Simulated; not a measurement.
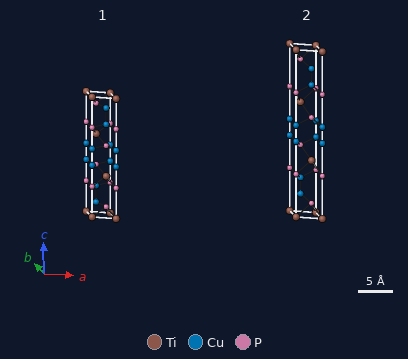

Two geometries of a crystal of TiCu$_{2}$P$_{2}$ (built on the CaGa2As2-166 type type), drawn at one scale. One is the start of a relaxation, the other its converged end. Style: ball-and-stick. Shown: the conventional cell (3 times the calculation's cell), slightly off an axis. Lengths and directions refer to the drawn axes.

Method: DFT, PBEsol, plane waves, PAW. (plane-wave cutoff 420 eV; k-point mesh 6 × 6 × 6; occupations fermi dirac; smearing width 0.03 eV; no spin polarisation; cell and atoms relaxed; force threshold 0.01 eV/Å; at most 120 steps)

Which one is relaxed?

Answer. Structure 1 is the relaxed one. The largest moves relative to the cell, 0.36 Å, are those of Cu atoms. By element the largest moves are Cu 0.36 Å, P 0.04 Å. Ti stays in place. The drawn cell changes as follows: a = b 4.095 → 3.736 Å (−8.8 %), c 25.656 → 18.413 Å (−28.2 %); the volume changes by −40.3 %. Some distances before and after: Cu–Ti 3.841 → 2.818 Å, P–Ti 3.082 → 2.602 Å, Cu–P 2.587 → 2.186 Å, Cu–Cu 2.498 → 2.513 Å. Bond angles that change, for instance: Cu–Cu–P 113.9° → 99.4°, Ti–P–Cu 84.8° → 71.5°, P–Cu–P 104.6° → 117.4°. The space group stays R-3m (No. 166). After 9 accepted moves (10 points after the start) the energy has fallen by 5.795 eV per cell of the calculation. The largest force component goes from 1.4 to 0.0012 eV/Å. The pressure goes from −19.66 to −0.03 GPa. At 1 point the geometry stayed and the basis and grid were re-selected for the new cell (energy shift of 6.7 meV per cell of the calculation at most each time).

Cost: the PBEsol relaxation behind this (5 atoms in its input) took 70 s of wall time on 2 threads of AMD EPYC (Zen 3), with a peak memory of 0.52 GiB. The command was `dft run input.yaml --threads 2 --pin off --max-ram 2211MiB --backend cpu --events-out ev --progress --plain --runs-dir out`. The host was shared with other jobs. The program was a development build.
